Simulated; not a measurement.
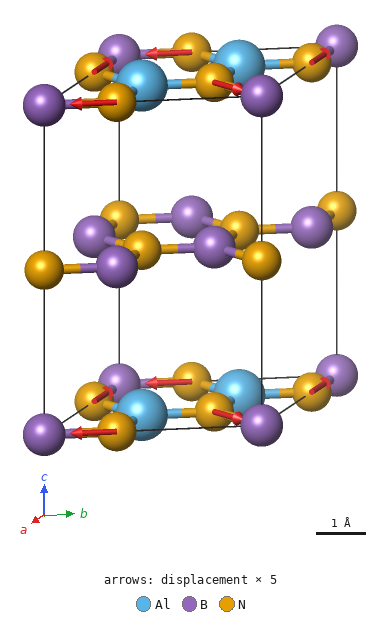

A relaxation of solid AlB2N3 (a generated structure, set up in P-62m) (coarse preliminary run). The starting structure is drawn; red arrows show the displacements (the part carried along by the change of the cell is left out), magnified 5 times.

Style: ball-and-stick. Shown: the cell of the calculation, slightly off an axis.

Method: DFT PBE, scalar-relativistic, plane waves, PAW. Set-up: plane-wave cutoff 420 eV; k-point mesh 6 × 6 × 4; occupations gaussian; smearing width 0.1 eV; no spin polarisation; cell and atoms relaxed; force threshold 0.04 eV/Å; at most 70 steps.

### Atoms of which element are displaced furthest, and by how much?

Nitrogen: up to 0.20 Å, against 0.01 Å for boron.

### What happened in the run?

The energy falls by 509 meV per atom in 6 accepted moves (8 points after the start). The largest force component goes from 14 to 0.012 eV/Å. Pressure: 40.12 GPa at the start and 0.11 GPa at the end. The SCF was repeated twice at an unchanged geometry on a basis and grid sized afresh for the cell, which shifted the energy by 4.5 meV per atom at most. The largest moves relative to the cell, 0.20 Å, are those of N atoms. Largest moves by element: N 0.20 Å, B 0.01 Å. Al stays in place. The drawn cell changes as follows: a = b 4.532 → 4.755 Å (+4.9 %), c 6.961 → 6.929 Å (−0.5 %); the volume changes by +9.6 %. Some distances before and after: Al–N 1.511 → 1.692 Å, B–N 1.511 → 1.388 Å, B–N 1.511 → 1.589 Å. Among the angles between lasting bonds that change: Al–N–Al 120.0° → 108.4°, Al–N–B 120.0° → 125.8°. The space group stays P-62m (No. 189). The run took 96 s on 1 thread of Arm Neoverse V1, on a shared host, peak memory 0.37 GiB.

Limits of the set-up: without a dispersion correction the spacing of layers or molecules that only dispersion holds together is unreliable.
